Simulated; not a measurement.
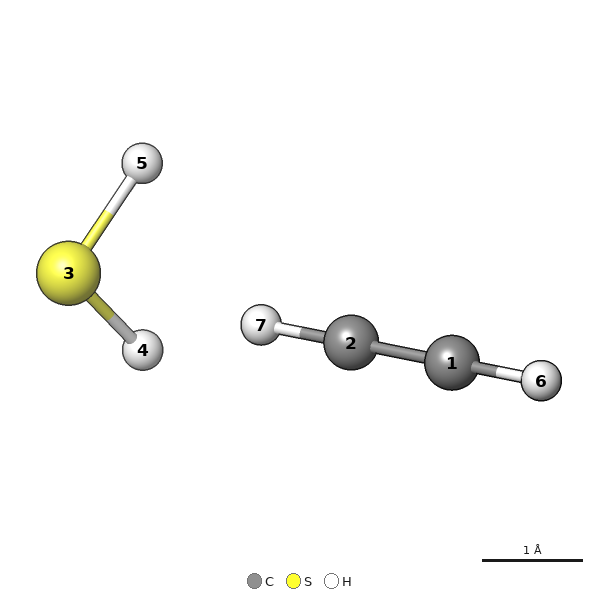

Atoms carry their numbers in the input. The geometry was computed by an optimisation with PBE-D4/def2-SVP. No frequency run is at hand to confirm it as a minimum.

Give the bond lengths.

```
 bond  length (Å)
C1–C2       1.221
C1–H6       1.082
C2–H7       1.089
S3–H4       1.362
S3–H5       1.363
```

Timing: the run behind this (7 atoms in its input) needed 30 s on 2 threads of Intel Xeon Platinum 8259CL. The host was shared with other jobs. The program was a development build.
